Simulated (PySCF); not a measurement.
# Geometry relaxation, with input and output: CH$_{7}$NO$_{2}$Si$_{2}$

CH$_{7}$NO$_{2}$Si$_{2}$, computed with PBE0-D3(BJ)/def2-SVP geometry optimisation, gas phase (PySCF 2.14.0).

It belongs to a series of runs on one base structure; here: constitutional isomer.

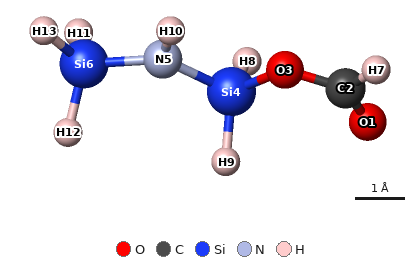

*The structure as given in the input (ball-and-stick view, seen at a tilt; atoms are numbered from 1 in the order of the input).*

## Input file
```
{"job": {"xc": "PBE0", "basis": "def2-SVP", "d3": "d3bj", "grid": 1, "shake": 0.01, "kind": "geom"}, "charge": 0, "multiplicity": 1}
O      3.382190    -0.690420    -0.219290
C      2.927860     0.245440     0.411920
O      1.654300     0.546800     0.559970
Si     0.504180    -0.368280    -0.150510
N     -0.914420     0.411990     0.476180
Si    -2.569530    -0.018140     0.210920
H      3.590090     0.960300     0.959690
H      0.619930    -0.238840    -1.599600
H      0.563030    -1.739410     0.344470
H     -0.746830     1.271350     1.000600
H     -2.889450     0.088010    -1.203230
H     -2.736230    -1.408220     0.648170
H     -3.379300     0.922550     1.007300
```

The first line tells a small driver script what to run in PySCF; the rest is the geometry in Å.

Command:
```bash
OMP_NUM_THREADS=1 python <driver script> task.json out
```

## What the program printed
```
step   0  E = -825.69900685  max force = 0.045962
step   1  E = -825.70686455  max force = 0.010607
step   2  E = -825.70108752  max force = 0.040035
step   3  E = -825.70663145  max force = 0.016052
step   4  E = -825.70781892  max force = 0.002807
step   5  E = -825.70788274  max force = 0.003161
step   6  E = -825.70794517  max force = 0.001765
step   7  E = -825.70798391  max force = 0.000467
step   8  E = -825.70802951  max force = 0.001040
step   9  E = -825.70814222  max force = 0.002737
step  10  E = -825.70850534  max force = 0.007137
step  11  E = -825.70885394  max force = 0.012065
step  12  E = -825.70953344  max force = 0.009382
step  13  E = -825.71143909  max force = 0.004144
step  14  E = -825.71130608  max force = 0.005782
step  15  E = -825.71197870  max force = 0.002321
step  16  E = -825.71225954  max force = 0.001822
step  17  E = -825.71246792  max force = 0.001883
step  18  E = -825.71258317  max force = 0.001365
step  19  E = -825.71261971  max force = 0.001176
step  20  E = -825.71266443  max force = 0.000754
step  21  E = -825.71271476  max force = 0.000968
step  22  E = -825.71276003  max force = 0.000992
step  23  E = -825.71278551  max force = 0.000857
step  24  E = -825.71280863  max force = 0.000646
step  25  E = -825.71282620  max force = 0.000593
step  26  E = -825.71284091  max force = 0.000486
step  27  E = -825.71284726  max force = 0.000232
optimisation converged
```

## Trajectory as extended XYZ (Å, eV, eV/Å), 8 of the 28 frames kept, from step=0 to step=27
```
13
Properties=species:S:1:pos:R:3:forces:R:3 step=0 energy=-22468.41441
O     3.3822   -0.6904   -0.2193   -1.0489   1.0955   0.6671
C     2.9279    0.2454    0.4119    1.8207  -0.7268  -0.3190
O     1.6543    0.5468    0.5600    1.7664   1.1447   0.8735
Si    0.5042   -0.3683   -0.1505   -2.3635  -0.4960  -0.2682
N    -0.9144    0.4120    0.4762    0.3560   0.1861   0.0155
Si   -2.5695   -0.0181    0.2109    0.5361   0.2331   0.4759
H     3.5901    0.9603    0.9597   -0.2368  -0.0823  -0.1047
H     0.6199   -0.2388   -1.5996    0.0918  -0.1387  -0.5829
H     0.5630   -1.7394    0.3445    0.1021  -0.6100  -0.0357
H    -0.7468    1.2713    1.0006    0.0475  -0.1865  -0.1746
H    -2.8895    0.0880   -1.2032   -0.4106  -0.0042  -0.7916
H    -2.7362   -1.4082    0.6482   -0.3389  -0.5334   0.1002
H    -3.3793    0.9225    1.0073   -0.3220   0.1185   0.1445
13
Properties=species:S:1:pos:R:3:forces:R:3 step=4 energy=-22468.65420
O     3.3295   -0.6832   -0.2737   -0.0795   0.0972   0.0357
C     2.9975    0.2476    0.4092    0.1105  -0.0354   0.0390
O     1.7383    0.6037    0.6306   -0.0571  -0.1443  -0.1008
Si    0.5134   -0.3568   -0.1248   -0.0095   0.1145   0.1081
N    -0.9219    0.4008    0.4681   -0.0056  -0.0012  -0.0086
Si   -2.5992   -0.0100    0.2183    0.0279  -0.0193   0.0042
H     3.7088    0.9133    0.9428   -0.0169   0.0113  -0.0210
H     0.6668   -0.2464   -1.6003    0.0211  -0.0398   0.0027
H     0.6200   -1.7655    0.3375    0.0050  -0.0106  -0.0515
H    -0.7540    1.2618    0.9818    0.0112   0.0202  -0.0178
H    -3.0011    0.0862   -1.2208   -0.0038   0.0062   0.0076
H    -2.8725   -1.4132    0.6587   -0.0070   0.0102  -0.0033
H    -3.4200    0.9446    1.0188    0.0035  -0.0089   0.0057
13
Properties=species:S:1:pos:R:3:forces:R:3 step=8 energy=-22468.65993
O     3.3878   -0.6255   -0.2987   -0.0535   0.0128   0.0154
C     3.0074    0.2620    0.4122    0.0332   0.0268  -0.0067
O     1.7308    0.5556    0.6361    0.0329  -0.0115  -0.0051
Si    0.5058   -0.3659   -0.1440   -0.0189  -0.0458  -0.0074
N    -0.9223    0.4032    0.4462    0.0167  -0.0062   0.0109
Si   -2.6031   -0.0185    0.2458    0.0099  -0.0030   0.0252
H     3.6797    0.9489    0.9687   -0.0033  -0.0057   0.0048
H     0.6875   -0.2541   -1.6166    0.0121   0.0191   0.0036
H     0.5824   -1.7894    0.2805   -0.0076   0.0013  -0.0060
H    -0.7420    1.2821    0.9248   -0.0136   0.0191  -0.0272
H    -3.0519    0.0740   -1.1786   -0.0088   0.0041  -0.0041
H    -2.8522   -1.4211    0.6990    0.0012  -0.0058  -0.0060
H    -3.4045    0.9317    1.0707   -0.0003  -0.0051   0.0025
13
Properties=species:S:1:pos:R:3:forces:R:3 step=12 energy=-22468.70085
O     3.4742   -0.4552   -0.4530   -0.2824  -0.0241   0.0991
C     3.0102    0.2732    0.3772    0.0391   0.2234  -0.0343
O     1.7114    0.4509    0.6319    0.4824   0.1064   0.1814
Si    0.4624   -0.1700   -0.3332   -0.4625  -0.2951  -0.1928
N    -0.9995    0.5510    0.2334    0.1339   0.0047  -0.0481
Si   -2.5218   -0.2497    0.5573    0.1725   0.0306   0.0056
H     3.6214    0.9297    1.0336    0.0046  -0.0790   0.0663
H     0.8201    0.1832   -1.7339   -0.0187  -0.0009   0.0152
H     0.2872   -1.6323   -0.1222    0.1136   0.0053  -0.0900
H    -0.9994    1.5666    0.2780   -0.0905   0.0443  -0.0416
H    -3.3876   -0.3971   -0.6529   -0.0252   0.0106  -0.0181
H    -2.1947   -1.6150    1.0626   -0.0739  -0.0022   0.0291
H    -3.2784    0.5476    1.5672    0.0072  -0.0241   0.0283
13
Properties=species:S:1:pos:R:3:forces:R:3 step=15 energy=-22468.76739
O     3.3235   -0.4099   -0.4633    0.0554  -0.0120  -0.0154
C     2.9112    0.2881    0.4224   -0.0363  -0.0583  -0.0052
O     1.6295    0.5532    0.6267   -0.0716   0.0593  -0.0321
Si    0.4644   -0.0727   -0.4898    0.0906   0.0315   0.1156
N    -1.0674    0.5200    0.0165   -0.1194  -0.0325  -0.0355
Si   -2.4192   -0.3327    0.7254    0.0198  -0.0132   0.0280
H     3.5569    0.7879    1.1757   -0.0008   0.0008  -0.0005
H     0.8324    0.4556   -1.8279    0.0042  -0.0024   0.0054
H     0.4598   -1.5519   -0.3884   -0.0169  -0.0032  -0.0257
H    -1.2490    1.5016   -0.1793    0.0390   0.0227  -0.0252
H    -3.4828   -0.6608   -0.2758    0.0069   0.0082   0.0097
H    -1.9098   -1.6046    1.3138    0.0192  -0.0018  -0.0176
H    -3.0440    0.5092    1.7902    0.0099   0.0008  -0.0014
13
Properties=species:S:1:pos:R:3:forces:R:3 step=19 energy=-22468.78484
O     3.2903   -0.2510   -0.4036   -0.0173   0.0019   0.0052
C     2.7586    0.3371    0.4983    0.0163   0.0208  -0.0042
O     1.4573    0.5779    0.5740    0.0008  -0.0345   0.0178
Si    0.4249   -0.0432   -0.6647    0.0175   0.0216  -0.0169
N    -1.1852    0.4037   -0.2579   -0.0049  -0.0208  -0.0605
Si   -2.2494   -0.3580    0.8992    0.0002   0.0036   0.0134
H     3.2997    0.7506    1.3761   -0.0013   0.0037  -0.0016
H     0.8018    0.6059   -1.9451   -0.0118  -0.0031  -0.0040
H     0.5695   -1.5191   -0.6609    0.0028   0.0000   0.0246
H    -1.5205    1.2609   -0.6894   -0.0032   0.0132   0.0251
H    -3.5190   -0.8256    0.2625    0.0010   0.0065  -0.0063
H    -1.5068   -1.5294    1.4479   -0.0040  -0.0058   0.0012
H    -2.6157    0.5732    2.0099    0.0038  -0.0071   0.0062
13
Properties=species:S:1:pos:R:3:forces:R:3 step=23 energy=-22468.78935
O     3.3108   -0.1739   -0.3858    0.0014   0.0012   0.0007
C     2.7649    0.4353    0.4934   -0.0060  -0.0063   0.0029
O     1.4533    0.6025    0.5860    0.0094   0.0308  -0.0061
Si    0.4440   -0.0978   -0.6309   -0.0184  -0.0167   0.0023
N    -1.1803    0.3493   -0.2832    0.0112   0.0124   0.0441
Si   -2.2766   -0.3830    0.8650   -0.0007  -0.0106  -0.0115
H     3.2986    0.9306    1.3324   -0.0005   0.0002   0.0008
H     0.8389    0.4791   -1.9394    0.0099  -0.0012  -0.0007
H     0.5881   -1.5697   -0.5237   -0.0008   0.0002  -0.0151
H    -1.4725    1.2470   -0.6622   -0.0065  -0.0090  -0.0172
H    -3.6013   -0.6646    0.2324   -0.0012   0.0036   0.0028
H    -1.6450   -1.6603    1.3055    0.0000  -0.0021  -0.0042
H    -2.5175    0.4883    2.0564    0.0022  -0.0025   0.0011
13
Properties=species:S:1:pos:R:3:forces:R:3 step=27 energy=-22468.79103
O     3.3104   -0.1792   -0.3612    0.0032   0.0018  -0.0024
C     2.7701    0.4885    0.4783    0.0011  -0.0009   0.0009
O     1.4607    0.6770    0.5572   -0.0100  -0.0119  -0.0039
Si    0.4468   -0.0882   -0.6174    0.0112   0.0095   0.0009
N    -1.1792    0.3424   -0.2590   -0.0013   0.0057  -0.0013
Si   -2.2791   -0.4240    0.8627   -0.0028  -0.0008  -0.0008
H     3.3083    1.0265    1.2877   -0.0002   0.0002  -0.0002
H     0.8254    0.4508   -1.9473   -0.0061   0.0004  -0.0010
H     0.6099   -1.5544   -0.4707    0.0026  -0.0001   0.0068
H    -1.4883    1.2326   -0.6423    0.0003  -0.0017  -0.0005
H    -3.6162   -0.6328    0.2282    0.0010   0.0003  -0.0011
H    -1.6757   -1.7388    1.2249    0.0002  -0.0005   0.0012
H    -2.4876    0.3825    2.1050    0.0006  -0.0019   0.0015
```

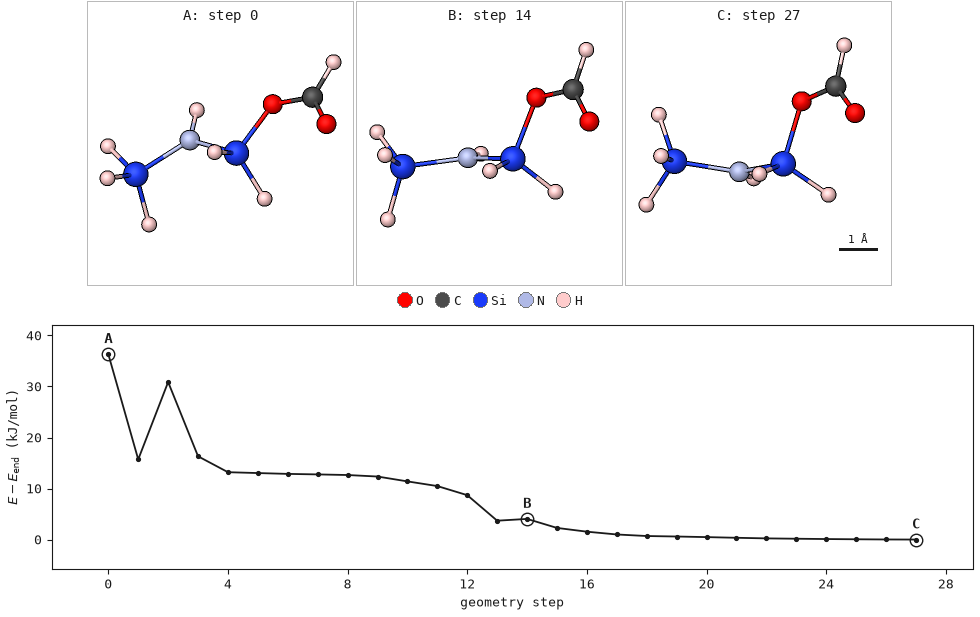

*Frames of the relaxation (ball-and-stick view, seen at a tilt) above the curves, on which the letters mark them (steps are counted from 0).*

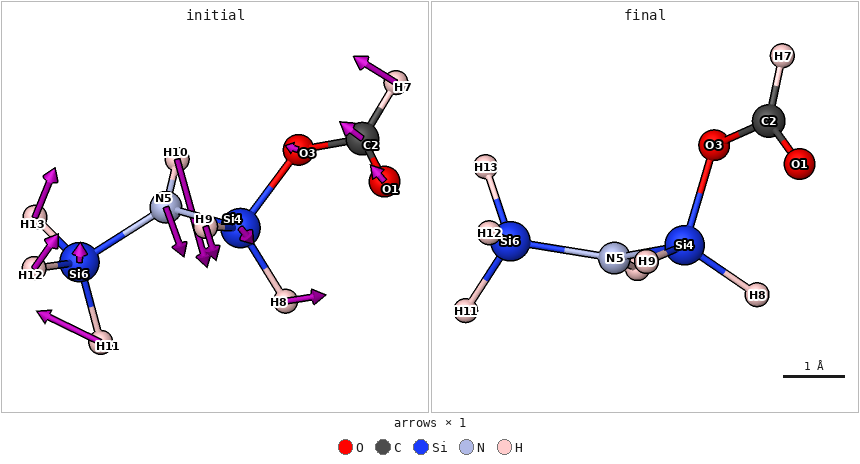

*Before (left) and after (right) the relaxation, at one scale (ball-and-stick view, seen at a tilt). The pink arrows give the displacements, at true length.*

H10 moves most after the best rigid fit: 1.97 Å. Largest moves by element: H 1.97 Å, N 0.94 Å, C 0.51 Å, Si 0.41 Å, O 0.39 Å. Distances before and after: O3–Si4 1.632 → 1.730 Å, Si6–H11 1.454 → 1.495 Å, Si6–H12 1.467 → 1.491 Å, Si4–H8 1.459 → 1.484 Å. Among the angles that change: O3–Si4–N5 99.6° → 107.6°, N5–Si6–H13 106.5° → 112.6°, H11–Si6–H13 111.0° → 107.7°. After 27 geometry steps the energy has fallen by 36.3 kJ/mol. The largest force component goes from 2.4 to 0.012 eV/Å. (Atoms are counted from 1 in the order of the input.)

## Summary

```tsv
quantity	value
outcome	converged
total energy	−825.712847 hartree
dipole moment	2.44 D
point group	C1
hardware	1 CPU thread, shared host
wall time	4.4 min
peak memory	0.54 GiB
```

Hardware used: one thread of Arm Neoverse N1. The machine was shared with other jobs.
